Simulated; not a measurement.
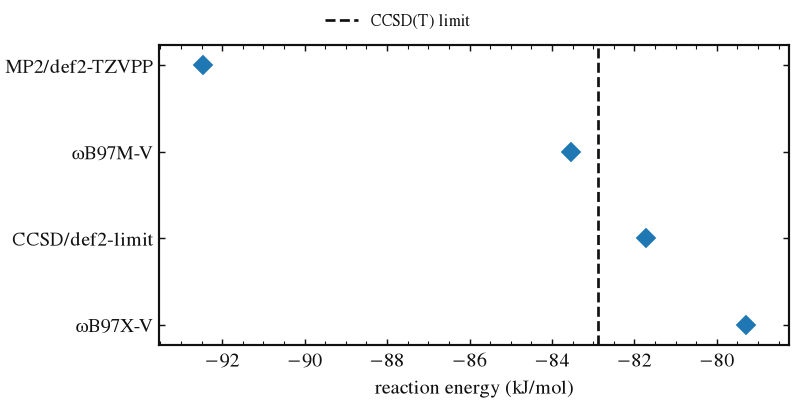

Electronic reaction energy of AlBSiH₅F (F[B]([AlH2])[SiH3]) + C₂H₆S₂ (CSCS) → C₂H₈S₂Si (CSCS[SiH3]) + AlBH₃F (F[BH][AlH2]) (SMILES in brackets) at several levels (functionals in def2-TZVPP unless a basis is named), isolated molecules at PBE0-D4 triple-zeta geometries, minima by their frequencies, no zero-point or thermal terms. The line is frozen-core CCSD(T) at the basis limit (MP2 extrapolated from triple and quadruple zeta, plus CCSD(T) less MP2 in a smaller set). The distance of MP2/def2-TZVPP to the limit includes basis error.

> What do zero-point energy and temperature add?

Zero-point change 4.6 kJ/mol; at 298.15 K and 1 bar the CCSD(T) limit plus thermal terms gives an enthalpy of reaction of −80.0 and a free energy of −72.8 kJ/mol (harmonic PBE0-D4 modes, ideal gas).

> Which level comes closest to the line (CCSD(T) limit), and which misses most?

Closest ωB97M-V (−83.5 kJ/mol), against −82.9 kJ/mol; farthest MP2/def2-TZVPP (−92.5 kJ/mol).

Note: one conformer of each flexible molecule.
